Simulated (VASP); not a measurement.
# MgSe (001), 5 units: electron bands, by element

MgSe (001), 5 units as a slab 11 Å thick, with a = 3.861 Å in the plane. Calculated in VASP with the PBE functional (a plane-wave cutoff of 300 eV and 8 × 8 × 1 k-points). The size of the dots shows how much of each state lies on each element, as shares of the weight projected on atoms.

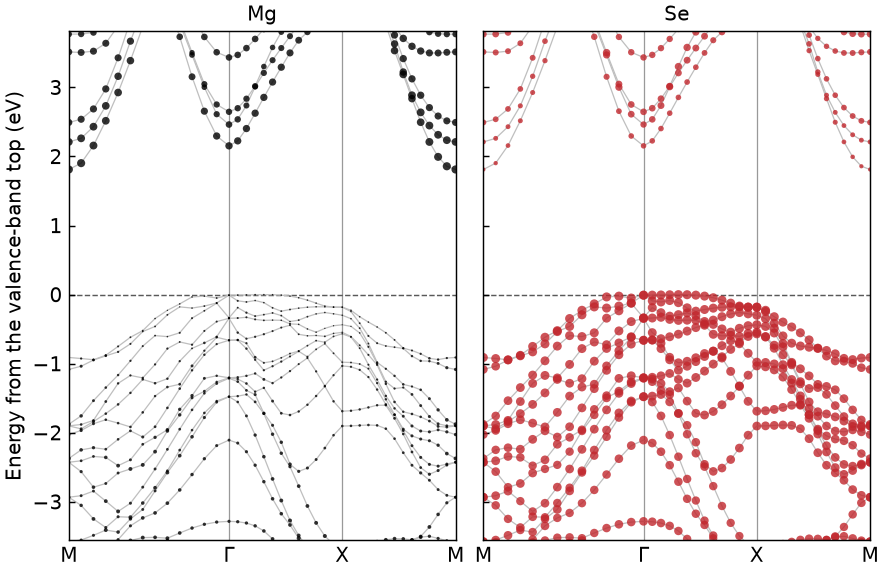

At the valence-band top, between Γ and X (about 31 % of the way from Γ), 97 % of the weight lies on Se and 3 % on Mg. At the conduction-band bottom, at M, 79 % of the weight lies on Mg and 21 % on Se. On the lines shown, the highest filled state is between Γ and X (about 31 % of the way from Γ), the lowest empty one at M. That makes an indirect gap of 1.81 eV. Vertical transitions start at 2.16 eV, at Γ. A slab this thin needn't have the gap of the bulk. The run leaves out spin–orbit coupling, which splits some of these bands by up to a few tenths of an eV.

Measured cost: 33 s on 4 MPI ranks of Intel Xeon 6975P-C (Granite Rapids), shared host (VASP, SCF, bands and DOS, PBE, MgSe, 10 atoms, k-mesh 8×8×1, cutoff 300 eV).
